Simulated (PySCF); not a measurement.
**CH₈N₂OSi₂: density, localisation and related maps**

Input file:

```
{"job": {"kind": "uv", "xc": "PBE0", "basis": "def2-SVPD", "nstates": 8, "ntriplets": 3}, "charge": 0, "multiplicity": 1}
O      2.133368    -1.554123    -0.027949
Si     0.898925    -0.734731     0.646424
C      0.776769     1.112837     0.186285
N     -0.526389     1.344707    -0.403328
Si    -1.704013     0.109946    -0.428232
N     -0.651106    -1.184331     0.048854
H      2.222167    -1.605740    -0.976795
H      1.137115    -0.985503     2.062170
H      1.558633     1.412087    -0.522494
H      0.910613     1.742341     1.073112
H     -0.740458     2.312083    -0.578208
H     -2.205593    -0.121469    -1.787778
H     -2.803924     0.268472     0.535433
H     -1.006786    -2.117050     0.150338
```

Command:

```sh
OMP_NUM_THREADS=1 python probes_run.py task.json out
```

Geometry: GFN2-xTB.

Level of theory: PBE0/def2-SVPD, SCF density, gas phase (PySCF 2.14.0).

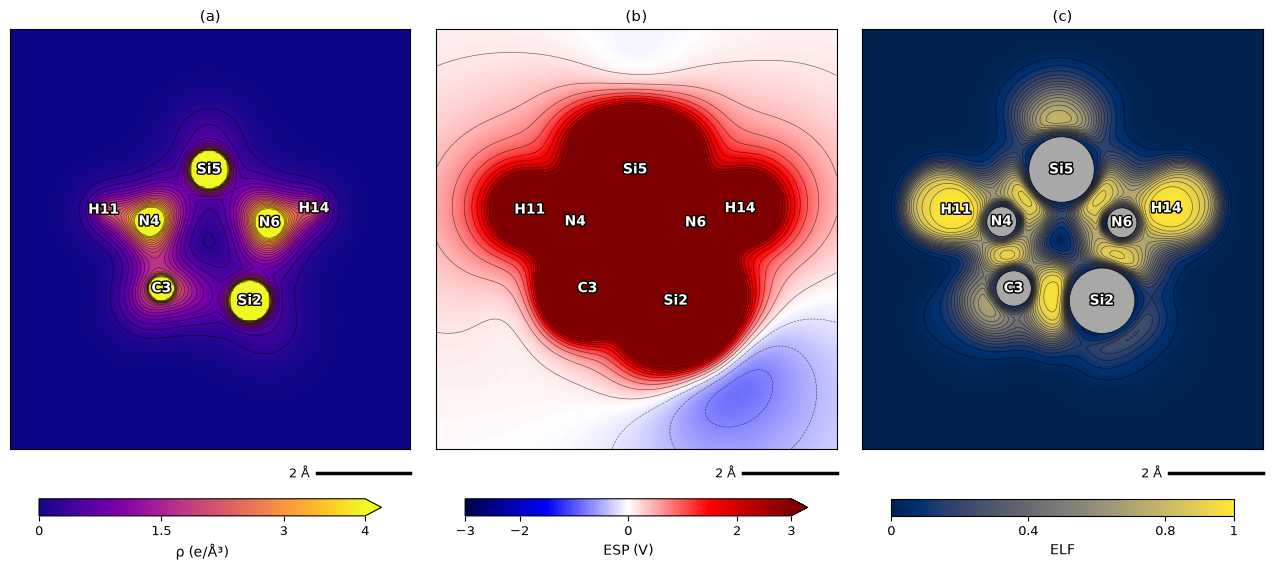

Figure 1. (a) total electron density; (b) electrostatic potential; (c) ELF on the plane of atoms Si2, C3 and N4. Grey discs cover the atomic cores in the ELF map.

Q: Describe what can be read from this map.

A: The section cuts through Si, C, N and H sites. C–N (1.45 Å): the density is about 1.9 e/Å³ at the midpoint; the ELF peaks at about 0.90 between the atoms: localised, covalent bonding. Si–N (1.71 Å): ρ at the midpoint is about 1.1 e/Å³; the ELF peaks at about 0.90 between the atoms: a shared but strongly polarised pair. C–Si (1.91 Å): ρ is about 0.95 e/Å³ halfway; the ELF peaks at about 1 between the atoms: a shared electron pair. N–H (1.00 Å): the density is about 2.8 e/Å³ at the midpoint; the ELF climbs to about 1 towards the hydrogen, as it does in any bond to H: an ordinary covalent bond to hydrogen. In this plane, outside the dense part of the molecule, the potential is most negative (−0.8 V) near O1, which lies off the plane.

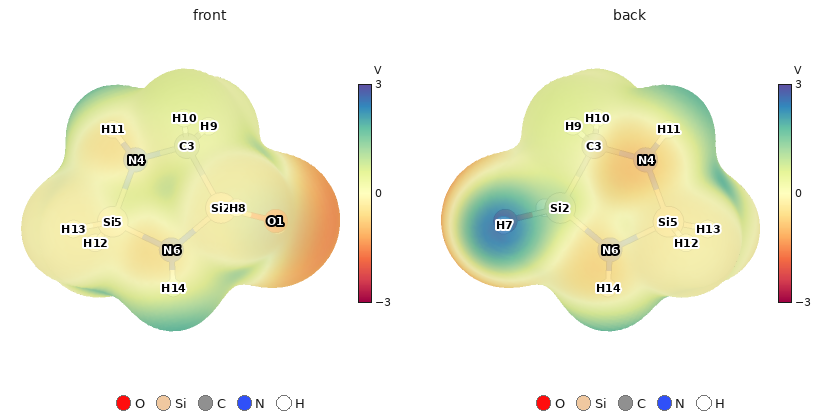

Figure 2. The electrostatic potential painted on the density surface at 0.002 e/bohr³, seen from the front and from behind; the colour scale runs from red (negative) to blue (positive).

Q: Where is the surface potential most negative and most positive?

A: The most negative region (about −1.4 V) lies over O1, the most positive (about +2.4 V) over H7. O1 is a likely acceptor of a hydrogen bond.

Q: How polar is the molecule by this calculation?

A: Its dipole moment is 1.25 D.

Timing: the TDDFT PBE0/def2-SVPD run behind this (14 atoms in its input) took 39 s (wall time) on one thread of Arm Neoverse V1, with a peak memory of 0.79 GiB. The host was shared, so the time is rough.
